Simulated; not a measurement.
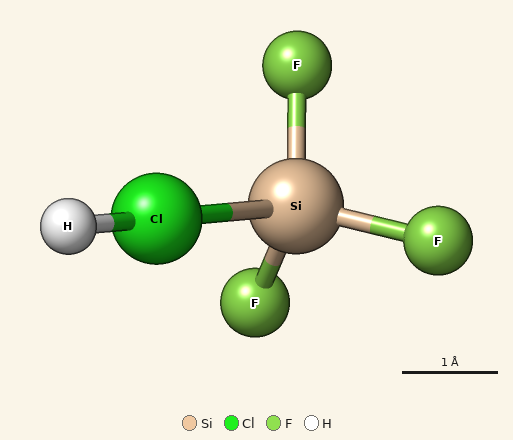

**Figure 1.** The input geometry (ball-and-stick view, seen at a tilt). Bond lengths as drawn: Cl–H 1.48 Å, Cl–Si 2.34 Å and F–Si 1.60 Å.

**SiHClF3: molecular dynamics (part 1 of 3)**

SiHClF3, multiplicity 2, computed with UKS PBE0/def2-SVP.

It belongs to a series of runs on one base structure; here: dynamics from the highest image of the converged band.

**Input**
```yaml
crystal:
  periodic: [false, false, false]
  atoms:
    - { symbol: Si, position_ang: [0.011763, -0.007779, 0.068005] }
    - { symbol: Cl, position_ang: [-0.027191, 0.019003, 2.405991] }
    - { symbol: F, position_ang: [1.517309, -0.098712, -0.476688] }
    - { symbol: F, position_ang: [-0.652875, 1.321526, -0.534471] }
    - { symbol: F, position_ang: [-0.798122, -1.268115, -0.504248] }
    - { symbol: H, position_ang: [-0.049283, 0.034077, 3.88291] }
magnetization:
  spin_polarized: true
  initial_magnetization: 1
basis:
  gaussian: { orbitals: def2-SVP }
hamiltonian:
  xc: pbe0
md:
  timestep: 0.5
  n_steps: 200
  ensemble: nve
  temperature: 100.0
  initial_velocities: maxwell_boltzmann
  seed: 7562
```

Run on 2 threads of Arm Neoverse V1, 24 GiB of memory available, shared host.

Launch command:
```bash
dft run input.yaml --threads 2 --pin off --max-ram 3072MiB --backend cpu --events-out ev --progress --plain --runs-dir out
```

**Output**
```
Engine: dft, aarch64-unknown-linux-gnu
Functional definition: PBE0
  parameter a = 0.25
  parameter kappa = 0.804
  parameter beta = 0.06672455060314922
  exchange = (1 - a)*pbe_x(kappa = kappa, mu = beta*pi^2/3) + a*exact_x
  correlation = pbe_c(beta = beta)
806 factors; integrals over basis functions are off by at most 4.2e-4 eV
mean field evaluation 1: about -28538.2777 eV, gradient 3.3e1 eV
mean field evaluation 2: about -28534.3243 eV, gradient 5.0e1 eV
mean field evaluation 4: about -28541.8377 eV, gradient 8.6e-1 eV
mean field evaluation 8: about -28541.8546 eV, gradient 2.9e-2 eV
mean field evaluation 16: about -28541.8546 eV, gradient 4.3e-5 eV
mean field -28541.85462996 eV, -1048.8938112872 hartree, gradient 4.3e-5 eV, S^2 0.762439; 0 other end points of the search recorded, 0 dependent functions left out
the calculation of the forces begins
reference -28541.85465619 eV, -1048.8938122510 hartree; 30, 29 occupied and 53, 54 virtual orbitals, 806 factors
md step     0: t =     0.00 fs  T =   100.0 K  F+E_penalty+E_count = -28541.85462996 eV  E_kin = 0.051704 eV  conserved = -28541.80292596 eV  (28 SCF iters)
these checks for a lower state are left out or cut short: starts, cluster_reference, orbital_swaps, neighbouring_geometries, increment
806 factors; integrals over basis functions are off by at most 4.2e-4 eV
mean field -28541.85441507 eV, -1048.8938033901 hartree, gradient 1.7e-5 eV, S^2 0.762782; 0 other end points of the search recorded, 0 dependent functions left out
the calculation of the forces begins
reference -28541.85444137 eV, -1048.8938043565 hartree; 30, 29 occupied and 53, 54 virtual orbitals, 806 factors
md step     1: t =     0.50 fs  T =    99.6 K  F+E_penalty+E_count = -28541.85441507 eV  E_kin = 0.051496 eV  conserved = -28541.80291951 eV  (29 SCF iters)
[... from here on the SCF iterations and repeated set-up lines of each step are left out, up to the last step ...]
md step     2: t =     1.00 fs  T =    98.5 K  F+E_penalty+E_count = -28541.85385723 eV  E_kin = 0.050944 eV  conserved = -28541.80291281 eV  (28 SCF iters)
md step     3: t =     1.50 fs  T =    97.0 K  F+E_penalty+E_count = -28541.85304197 eV  E_kin = 0.050136 eV  conserved = -28541.80290629 eV  (28 SCF iters)
md step     4: t =     2.00 fs  T =    95.1 K  F+E_penalty+E_count = -28541.85205484 eV  E_kin = 0.049155 eV  conserved = -28541.80289994 eV  (27 SCF iters)
md step     5: t =     2.50 fs  T =    93.0 K  F+E_penalty+E_count = -28541.85097868 eV  E_kin = 0.048084 eV  conserved = -28541.80289422 eV  (27 SCF iters)
md step     6: t =     3.00 fs  T =    90.9 K  F+E_penalty+E_count = -28541.84989071 eV  E_kin = 0.047002 eV  conserved = -28541.80288900 eV  (28 SCF iters)
md step     7: t =     3.50 fs  T =    88.9 K  F+E_penalty+E_count = -28541.84886255 eV  E_kin = 0.045978 eV  conserved = -28541.80288425 eV  (28 SCF iters)
md step     8: t =     4.00 fs  T =    87.2 K  F+E_penalty+E_count = -28541.84796016 eV  E_kin = 0.045080 eV  conserved = -28541.80287992 eV  (28 SCF iters)
md step     9: t =     4.50 fs  T =    85.8 K  F+E_penalty+E_count = -28541.84724447 eV  E_kin = 0.044369 eV  conserved = -28541.80287595 eV  (28 SCF iters)
md step    10: t =     5.00 fs  T =    84.9 K  F+E_penalty+E_count = -28541.84677192 eV  E_kin = 0.043900 eV  conserved = -28541.80287197 eV  (28 SCF iters)
md step    11: t =     5.50 fs  T =    84.6 K  F+E_penalty+E_count = -28541.84659655 eV  E_kin = 0.043728 eV  conserved = -28541.80286854 eV  (27 SCF iters)
md step    12: t =     6.00 fs  T =    84.9 K  F+E_penalty+E_count = -28541.84676906 eV  E_kin = 0.043904 eV  conserved = -28541.80286519 eV  (28 SCF iters)
md step    13: t =     6.50 fs  T =    86.0 K  F+E_penalty+E_count = -28541.84733923 eV  E_kin = 0.044477 eV  conserved = -28541.80286193 eV  (28 SCF iters)
md step    14: t =     7.00 fs  T =    88.0 K  F+E_penalty+E_count = -28541.84835635 eV  E_kin = 0.045498 eV  conserved = -28541.80285869 eV  (27 SCF iters)
md step    15: t =     7.50 fs  T =    90.9 K  F+E_penalty+E_count = -28541.84987022 eV  E_kin = 0.047015 eV  conserved = -28541.80285541 eV  (27 SCF iters)
md step    16: t =     8.00 fs  T =    94.9 K  F+E_penalty+E_count = -28541.85193213 eV  E_kin = 0.049080 eV  conserved = -28541.80285201 eV  (27 SCF iters)
md step    17: t =     8.50 fs  T =   100.1 K  F+E_penalty+E_count = -28541.85459591 eV  E_kin = 0.051747 eV  conserved = -28541.80284843 eV  (27 SCF iters)
md step    18: t =     9.00 fs  T =   106.5 K  F+E_penalty+E_count = -28541.85791902 eV  E_kin = 0.055074 eV  conserved = -28541.80284460 eV  (27 SCF iters)
md step    19: t =     9.50 fs  T =   114.3 K  F+E_penalty+E_count = -28541.86196358 eV  E_kin = 0.059123 eV  conserved = -28541.80284026 eV  (27 SCF iters)
md step    20: t =    10.00 fs  T =   123.7 K  F+E_penalty+E_count = -28541.86679823 eV  E_kin = 0.063963 eV  conserved = -28541.80283571 eV  (31 SCF iters)
md step    21: t =    10.50 fs  T =   134.7 K  F+E_penalty+E_count = -28541.87249811 eV  E_kin = 0.069667 eV  conserved = -28541.80283068 eV  (28 SCF iters)
md step    22: t =    11.00 fs  T =   147.6 K  F+E_penalty+E_count = -28541.87914685 eV  E_kin = 0.076322 eV  conserved = -28541.80282524 eV  (28 SCF iters)
md step    23: t =    11.50 fs  T =   162.5 K  F+E_penalty+E_count = -28541.88683680 eV  E_kin = 0.084017 eV  conserved = -28541.80281935 eV  (29 SCF iters)
md step    24: t =    12.00 fs  T =   179.6 K  F+E_penalty+E_count = -28541.89566933 eV  E_kin = 0.092856 eV  conserved = -28541.80281299 eV  (28 SCF iters)
md step    25: t =    12.50 fs  T =   199.1 K  F+E_penalty+E_count = -28541.90575470 eV  E_kin = 0.102948 eV  conserved = -28541.80280645 eV  (28 SCF iters)
md step    26: t =    13.00 fs  T =   221.3 K  F+E_penalty+E_count = -28541.91721010 eV  E_kin = 0.114410 eV  conserved = -28541.80279987 eV  (28 SCF iters)
md step    27: t =    13.50 fs  T =   246.3 K  F+E_penalty+E_count = -28541.93015736 eV  E_kin = 0.127364 eV  conserved = -28541.80279353 eV  (29 SCF iters)
md step    28: t =    14.00 fs  T =   274.5 K  F+E_penalty+E_count = -28541.94471880 eV  E_kin = 0.141931 eV  conserved = -28541.80278786 eV  (28 SCF iters)
md step    29: t =    14.50 fs  T =   306.0 K  F+E_penalty+E_count = -28541.96101161 eV  E_kin = 0.158228 eV  conserved = -28541.80278334 eV  (28 SCF iters)
md step    30: t =    15.00 fs  T =   341.1 K  F+E_penalty+E_count = -28541.97914066 eV  E_kin = 0.176360 eV  conserved = -28541.80278057 eV  (28 SCF iters)
md step    31: t =    15.50 fs  T =   379.9 K  F+E_penalty+E_count = -28541.99919012 eV  E_kin = 0.196410 eV  conserved = -28541.80278018 eV  (28 SCF iters)
md step    32: t =    16.00 fs  T =   422.5 K  F+E_penalty+E_count = -28542.02121409 eV  E_kin = 0.218431 eV  conserved = -28541.80278273 eV  (27 SCF iters)
md step    33: t =    16.50 fs  T =   468.9 K  F+E_penalty+E_count = -28542.04522738 eV  E_kin = 0.242439 eV  conserved = -28541.80278880 eV  (27 SCF iters)
md step    34: t =    17.00 fs  T =   519.1 K  F+E_penalty+E_count = -28542.07119693 eV  E_kin = 0.268398 eV  conserved = -28541.80279871 eV  (28 SCF iters)
md step    35: t =    17.50 fs  T =   572.9 K  F+E_penalty+E_count = -28542.09903589 eV  E_kin = 0.296223 eV  conserved = -28541.80281253 eV  (28 SCF iters)
md step    36: t =    18.00 fs  T =   630.1 K  F+E_penalty+E_count = -28542.12860098 eV  E_kin = 0.325771 eV  conserved = -28541.80282999 eV  (28 SCF iters)
md step    37: t =    18.50 fs  T =   690.2 K  F+E_penalty+E_count = -28542.15969438 eV  E_kin = 0.356844 eV  conserved = -28541.80285057 eV  (28 SCF iters)
md step    38: t =    19.00 fs  T =   752.7 K  F+E_penalty+E_count = -28542.19206960 eV  E_kin = 0.389196 eV  conserved = -28541.80287347 eV  (28 SCF iters)
md step    39: t =    19.50 fs  T =   817.2 K  F+E_penalty+E_count = -28542.22544112 eV  E_kin = 0.422543 eV  conserved = -28541.80289774 eV  (28 SCF iters)
md step    40: t =    20.00 fs  T =   883.1 K  F+E_penalty+E_count = -28542.25949705 eV  E_kin = 0.456575 eV  conserved = -28541.80292245 eV  (28 SCF iters)
md step    41: t =    20.50 fs  T =   949.6 K  F+E_penalty+E_count = -28542.29391282 eV  E_kin = 0.490966 eV  conserved = -28541.80294639 eV  (28 SCF iters)
md step    42: t =    21.00 fs  T =  1016.2 K  F+E_penalty+E_count = -28542.32836560 eV  E_kin = 0.525397 eV  conserved = -28541.80296886 eV  (27 SCF iters)
md step    43: t =    21.50 fs  T =  1082.2 K  F+E_penalty+E_count = -28542.36254515 eV  E_kin = 0.559556 eV  conserved = -28541.80298923 eV  (30 SCF iters)
md step    44: t =    22.00 fs  T =  1147.2 K  F+E_penalty+E_count = -28542.39616215 eV  E_kin = 0.593155 eV  conserved = -28541.80300725 eV  (27 SCF iters)
md step    45: t =    22.50 fs  T =  1210.6 K  F+E_penalty+E_count = -28542.42895280 eV  E_kin = 0.625930 eV  conserved = -28541.80302316 eV  (27 SCF iters)
md step    46: t =    23.00 fs  T =  1271.9 K  F+E_penalty+E_count = -28542.46067891 eV  E_kin = 0.657642 eV  conserved = -28541.80303691 eV  (27 SCF iters)
md step    47: t =    23.50 fs  T =  1330.8 K  F+E_penalty+E_count = -28542.49112719 eV  E_kin = 0.688078 eV  conserved = -28541.80304935 eV  (28 SCF iters)
md step    48: t =    24.00 fs  T =  1386.8 K  F+E_penalty+E_count = -28542.52010460 eV  E_kin = 0.717044 eV  conserved = -28541.80306051 eV  (26 SCF iters)
md step    49: t =    24.50 fs  T =  1439.7 K  F+E_penalty+E_count = -28542.54743836 eV  E_kin = 0.744366 eV  conserved = -28541.80307284 eV  (26 SCF iters)
md step    50: t =    25.00 fs  T =  1489.0 K  F+E_penalty+E_count = -28542.57296293 eV  E_kin = 0.769880 eV  conserved = -28541.80308251 eV  (26 SCF iters)
md step    51: t =    25.50 fs  T =  1534.6 K  F+E_penalty+E_count = -28542.59652894 eV  E_kin = 0.793437 eV  conserved = -28541.80309169 eV  (26 SCF iters)
md step    52: t =    26.00 fs  T =  1576.1 K  F+E_penalty+E_count = -28542.61799439 eV  E_kin = 0.814894 eV  conserved = -28541.80310031 eV  (26 SCF iters)
md step    53: t =    26.50 fs  T =  1613.3 K  F+E_penalty+E_count = -28542.63722753 eV  E_kin = 0.834119 eV  conserved = -28541.80310837 eV  (25 SCF iters)
md step    54: t =    27.00 fs  T =  1645.9 K  F+E_penalty+E_count = -28542.65410761 eV  E_kin = 0.850992 eV  conserved = -28541.80311588 eV  (26 SCF iters)
md step    55: t =    27.50 fs  T =  1673.8 K  F+E_penalty+E_count = -28542.66852527 eV  E_kin = 0.865402 eV  conserved = -28541.80312279 eV  (26 SCF iters)
md step    56: t =    28.00 fs  T =  1696.7 K  F+E_penalty+E_count = -28542.68038384 eV  E_kin = 0.877255 eV  conserved = -28541.80312891 eV  (26 SCF iters)
md step    57: t =    28.50 fs  T =  1714.5 K  F+E_penalty+E_count = -28542.68960248 eV  E_kin = 0.886468 eV  conserved = -28541.80313405 eV  (26 SCF iters)
md step    58: t =    29.00 fs  T =  1727.1 K  F+E_penalty+E_count = -28542.69612056 eV  E_kin = 0.892983 eV  conserved = -28541.80313746 eV  (27 SCF iters)
md step    59: t =    29.50 fs  T =  1734.4 K  F+E_penalty+E_count = -28542.69990370 eV  E_kin = 0.896764 eV  conserved = -28541.80313923 eV  (26 SCF iters)
md step    60: t =    30.00 fs  T =  1736.4 K  F+E_penalty+E_count = -28542.70094505 eV  E_kin = 0.897805 eV  conserved = -28541.80313975 eV  (26 SCF iters)
md step    61: t =    30.50 fs  T =  1733.2 K  F+E_penalty+E_count = -28542.69926328 eV  E_kin = 0.896125 eV  conserved = -28541.80313862 eV  (25 SCF iters)
md step    62: t =    31.00 fs  T =  1724.8 K  F+E_penalty+E_count = -28542.69490479 eV  E_kin = 0.891769 eV  conserved = -28541.80313560 eV  (25 SCF iters)
md step    63: t =    31.50 fs  T =  1711.3 K  F+E_penalty+E_count = -28542.68794993 eV  E_kin = 0.884820 eV  conserved = -28541.80312951 eV  (25 SCF iters)
md step    64: t =    32.00 fs  T =  1693.1 K  F+E_penalty+E_count = -28542.67852549 eV  E_kin = 0.875406 eV  conserved = -28541.80311980 eV  (25 SCF iters)
md step    65: t =    32.50 fs  T =  1670.5 K  F+E_penalty+E_count = -28542.66681003 eV  E_kin = 0.863703 eV  conserved = -28541.80310730 eV  (25 SCF iters)
md step    66: t =    33.00 fs  T =  1643.8 K  F+E_penalty+E_count = -28542.65302595 eV  E_kin = 0.849933 eV  conserved = -28541.80309307 eV  (24 SCF iters)
md step    67: t =    33.50 fs  T =  1613.7 K  F+E_penalty+E_count = -28542.63742691 eV  E_kin = 0.834349 eV  conserved = -28541.80307760 eV  (27 SCF iters)
md step    68: t =    34.00 fs  T =  1580.6 K  F+E_penalty+E_count = -28542.62029177 eV  E_kin = 0.817232 eV  conserved = -28541.80306011 eV  (24 SCF iters)
md step    69: t =    34.50 fs  T =  1545.1 K  F+E_penalty+E_count = -28542.60193077 eV  E_kin = 0.798891 eV  conserved = -28541.80303965 eV  (24 SCF iters)
md step    70: t =    35.00 fs  T =  1508.0 K  F+E_penalty+E_count = -28542.58269535 eV  E_kin = 0.779680 eV  conserved = -28541.80301580 eV  (24 SCF iters)
md step    71: t =    35.50 fs  T =  1469.9 K  F+E_penalty+E_count = -28542.56297855 eV  E_kin = 0.759989 eV  conserved = -28541.80299000 eV  (24 SCF iters)
md step    72: t =    36.00 fs  T =  1431.7 K  F+E_penalty+E_count = -28542.54319736 eV  E_kin = 0.740233 eV  conserved = -28541.80296442 eV  (24 SCF iters)
md step    73: t =    36.50 fs  T =  1394.1 K  F+E_penalty+E_count = -28542.52376731 eV  E_kin = 0.720827 eV  conserved = -28541.80294003 eV  (24 SCF iters)
md step    74: t =    37.00 fs  T =  1358.1 K  F+E_penalty+E_count = -28542.50508484 eV  E_kin = 0.702167 eV  conserved = -28541.80291797 eV  (24 SCF iters)
md step    75: t =    37.50 fs  T =  1324.1 K  F+E_penalty+E_count = -28542.48751583 eV  E_kin = 0.684618 eV  conserved = -28541.80289762 eV  (24 SCF iters)
md step    76: t =    38.00 fs  T =  1293.0 K  F+E_penalty+E_count = -28542.47139704 eV  E_kin = 0.668518 eV  conserved = -28541.80287859 eV  (24 SCF iters)
md step    77: t =    38.50 fs  T =  1265.2 K  F+E_penalty+E_count = -28542.45703722 eV  E_kin = 0.654176 eV  conserved = -28541.80286137 eV  (25 SCF iters)
md step    78: t =    39.00 fs  T =  1241.4 K  F+E_penalty+E_count = -28542.44471012 eV  E_kin = 0.641863 eV  conserved = -28541.80284693 eV  (24 SCF iters)
md step    79: t =    39.50 fs  T =  1222.0 K  F+E_penalty+E_count = -28542.43464261 eV  E_kin = 0.631807 eV  conserved = -28541.80283587 eV  (24 SCF iters)
md step    80: t =    40.00 fs  T =  1207.2 K  F+E_penalty+E_count = -28542.42700503 eV  E_kin = 0.624176 eV  conserved = -28541.80282893 eV  (25 SCF iters)
md step    81: t =    40.50 fs  T =  1197.3 K  F+E_penalty+E_count = -28542.42190206 eV  E_kin = 0.619075 eV  conserved = -28541.80282680 eV  (25 SCF iters)
md step    82: t =    41.00 fs  T =  1192.4 K  F+E_penalty+E_count = -28542.41936591 eV  E_kin = 0.616537 eV  conserved = -28541.80282896 eV  (25 SCF iters)
md step    83: t =    41.50 fs  T =  1192.4 K  F+E_penalty+E_count = -28542.41936264 eV  E_kin = 0.616528 eV  conserved = -28541.80283425 eV  (25 SCF iters)
md step    84: t =    42.00 fs  T =  1197.1 K  F+E_penalty+E_count = -28542.42180431 eV  E_kin = 0.618962 eV  conserved = -28541.80284259 eV  (27 SCF iters)
md step    85: t =    42.50 fs  T =  1206.3 K  F+E_penalty+E_count = -28542.42655283 eV  E_kin = 0.623699 eV  conserved = -28541.80285397 eV  (34 SCF iters)
md step    86: t =    43.00 fs  T =  1219.5 K  F+E_penalty+E_count = -28542.43342237 eV  E_kin = 0.630555 eV  conserved = -28541.80286778 eV  (34 SCF iters)
md step    87: t =    43.50 fs  T =  1236.5 K  F+E_penalty+E_count = -28542.44218859 eV  E_kin = 0.639306 eV  conserved = -28541.80288291 eV  (26 SCF iters)
md step    88: t =    44.00 fs  T =  1256.6 K  F+E_penalty+E_count = -28542.45260188 eV  E_kin = 0.649703 eV  conserved = -28541.80289901 eV  (26 SCF iters)
```

Timing: the PBE0/def2-SVP dynamics run behind this (6 atoms in its input) needed 8 min of wall time on 2 threads of Arm Neoverse V1. The machine was shared, so the time is rough. The program was a development build.
